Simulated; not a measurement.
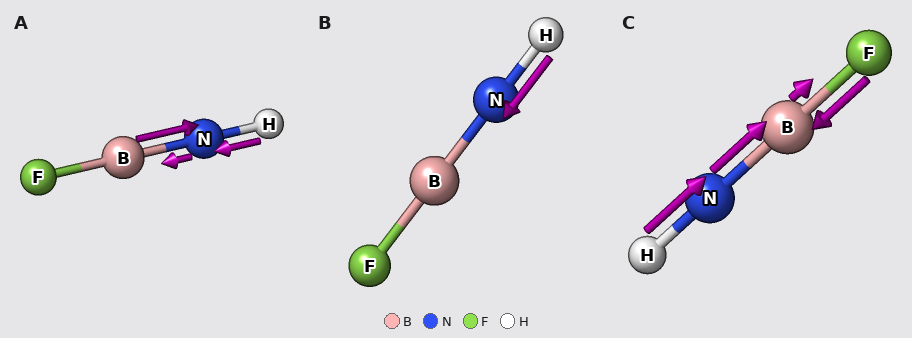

3 normal modes of one molecule or complex, as arrows. Harmonic vibrations computed with RKS PBE0-D4/def2-TZVP at a stationary point of the same level.

> Match the panels to the wavenumbers 1024 cm⁻¹, 2152 cm⁻¹, 3919 cm⁻¹.

A: 2152 cm⁻¹
B: 3919 cm⁻¹, N–H stretching
C: 1024 cm⁻¹, B–F stretching

Time and hardware: the PBE0-D4/def2-TZVP vibrational analysis behind this (4 atoms in its input) took 7.5 s of wall time on 4 threads of Arm Neoverse V1. The host was shared, so the time is rough. The program was a development build.
